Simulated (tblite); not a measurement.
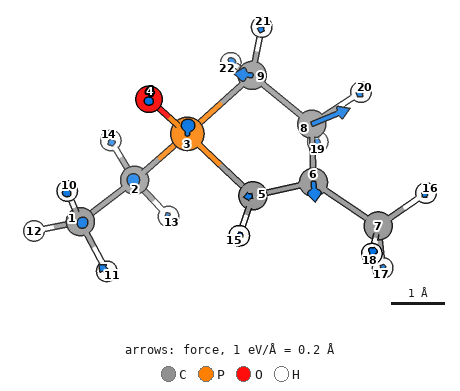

Starting geometry of C7H13OP with the computed forces as blue arrows. Style: ball-and-stick. Shown at a tilt.

Theory: GFN2-xTB geometry optimisation, gas phase in tblite. 

Is this structure relaxed? If not, where do the atoms go?

It isn't relaxed: the largest force vector, on C8, is 4.31 eV/Å. The final displacements have little in common with the starting forces (cosine between the two patterns 0.20). H12 moves most after the best rigid fit: 0.43 Å. Largest moves by element: H 0.43 Å, O 0.17 Å, P 0.15 Å, C 0.13 Å. Near-neighbour distances that change, for instance: C6–C8 1.446 → 1.509 Å, C2–P3 1.784 → 1.845 Å, C8–C9 1.474 → 1.528 Å, C1–H11 1.126 → 1.089 Å. Bond angles that change, for instance: P3–C9–H22 105.4° → 113.0°, P3–C9–H21 113.1° → 105.8°, C2–P3–C9 113.7° → 106.7°. Groups turn about C6–C7 by about 25°, C1–C2 by about 20°. The energy falls by 16.9 kcal/mol in 97 geometry steps.

The GFN2-xTB geometry optimisation behind this (22 atoms in its input) needed 0.8 s of wall time on one thread of Arm Neoverse V1, with a peak memory of 0.18 GiB. The host was shared, so the time is rough.
